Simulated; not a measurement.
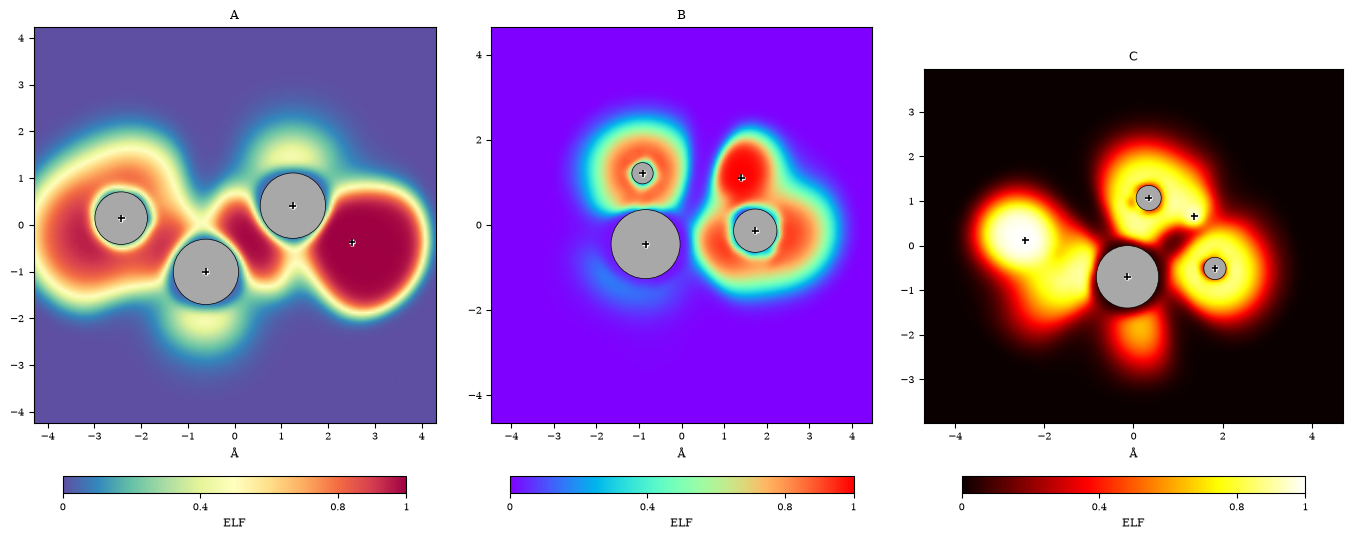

The ELF of 3 systems, each on a plane through atoms (crosses mark nuclei in the plane; grey discs cover the cores).

These are results of RKS PBE0-D4/def2-TZVPP, not measurements.

System 1: CH4AlClF2, the plane of atoms Cl2, Al1 and F3. The product side of a reaction path; geometry: PBE0-D4/def2-TZVP.

| atom | x (Å) | y (Å) | z (Å) |
| --- | --- | --- | --- |
| Al | -0.6338 | -0.0556 | -0.4154 |
| Cl | 0.0099 | -2.2499 | 0.8095 |
| F | -0.2132 | -0.8662 | -1.8097 |
| F | -2.2465 | -0.0767 | -0.0604 |
| H | 0.2065 | -2.6645 | -0.3951 |
| C | 0.5418 | 1.2694 | 0.3518 |
| H | 0.3531 | 1.3977 | 1.4208 |
| H | 1.5928 | 1.0018 | 0.2196 |
| H | 0.3891 | 2.2441 | -0.1211 |

System 2: H6SSi2···H2, the plane of atoms Si5, Si1 and S7. The product side of a reaction path; geometry: PBE0-D4/def2-TZVP.

```xyz
11

Si   -0.5548    0.8567   -0.9738
H    -0.6240   -3.2474    1.0645
H    -0.2669    2.0854   -1.7637
H    -2.0281    0.6897   -0.8833
Si    0.4293    0.9878    1.1430
H    -0.4601   -2.8530    0.4512
S     0.1145   -0.9056   -2.0011
H     1.9092    0.9525    0.9842
H     0.0059   -0.1683    1.9743
H     0.0531    2.2538    1.8291
H     1.4222   -0.6516   -1.8243
```

System 3: H6NOSi···F, the plane of atoms Si1, O2 and H6. A transition-state structure; geometry: PBE0-D4/def2-TZVP.

```xyz
10

Si   -0.5385   -0.0340   -0.1596
O     0.7608   -0.9281    0.7686
H    -0.7593   -0.0729   -1.6222
H    -1.6730    0.0285    0.7801
N     0.3373    1.4665   -0.1176
H     0.2584   -1.8205    0.3605
F    -0.8155   -1.9846   -0.2882
H     1.6499   -0.7197    0.4634
H     0.2845    2.0773   -0.9157
H     0.4955    1.9875    0.7306
```

### Which map belongs to which system?

Panel A is system 2, H6SSi2···H2: the plane holds Si, S and H. Si–S (2.15 Å): the ELF peaks at about 0.90 between the atoms: a covalent bond. Panel B is system 1, CH4AlClF2: the plane holds Al, Cl, F and H. Al–F (1.67 Å): the ELF peaks at about 0.85 in the valence shell of F, 0.6 Å from its nucleus, and is about 0.40 at the midpoint. Panel C is system 3, H6NOSi···F: the plane holds Si, O, H and F. F7···H6 (1.27 Å): the ELF climbs to about 0.85 towards the hydrogen, whose own shell it is.

Cost: 3 timed runs behind this (PBE0-D4/def2-TZVPP; inputs of 9 to 11 atoms) needed 1.7 to 2.7 s of wall time each, on 4 threads of Arm Neoverse V1 or Arm Neoverse V2. Launch command: `dft run in.yaml --threads 4 --pin off --events-out ev --progress --plain --max-ram 9574MiB`. The hosts were shared, and the program was a development build.
